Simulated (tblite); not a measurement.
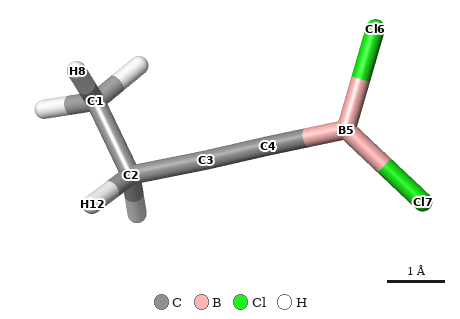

C4H5BCl2, before the relaxation. The picture is a stick view, seen at a tilt.

The calculation used GFN2-xTB geometry optimisation, gas phase (tblite).

```xyz
12

C    -1.9763    0.3260    0.0730
C    -1.0890   -0.8257    0.4230
C     0.3197   -0.3988    0.3216
C     1.4721   -0.0182    0.2250
B     2.9384    0.4380    0.1072
Cl    3.1936    2.1710   -0.4705
Cl    4.3110   -0.7638   -0.2025
H    -1.9436    1.0698    0.9324
H    -1.5600    0.8393   -0.7908
H    -3.0384    0.0173   -0.0682
H    -1.2859   -1.6911   -0.2676
H    -1.3403   -1.1645    1.4560
```

Q: Predict the outcome.

A: Over 51 geometry steps the energy falls by 13.1 kcal/mol. The largest move after the best rigid fit is that of H9, 0.35 Å. By element the largest moves are H 0.35 Å, Cl 0.26 Å, B 0.15 Å, C 0.11 Å. Some distances before and after: B5–Cl7 1.850 → 1.726 Å, B5–Cl6 1.844 → 1.726 Å, C1–H8 1.137 → 1.087 Å, C4–B5 1.540 → 1.500 Å. Among the angles between lasting bonds that change: C4–B5–Cl6 115.7° → 120.4°, H9–C1–H10 113.2° → 108.7°, C3–C2–H12 111.5° → 108.3°. The run took 0.3 s on 1 thread of Arm Neoverse V1, on a shared host.

The structure at the end:

```xyz
12

C    -2.0040    0.3488    0.1101
C    -1.0396   -0.8078    0.3784
C     0.3356   -0.3965    0.2359
C     1.4797   -0.0251    0.1108
B     2.9026    0.4236   -0.0422
Cl    3.2709    2.0913   -0.2900
Cl    4.1939   -0.7202    0.0289
H    -1.8219    1.1654    0.8047
H    -1.8721    0.7243   -0.9016
H    -3.0318    0.0133    0.2264
H    -1.2314   -1.6303   -0.3173
H    -1.1807   -1.1876    1.3945
```

After the run, drawn alike:

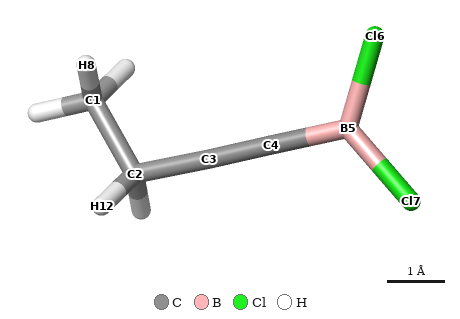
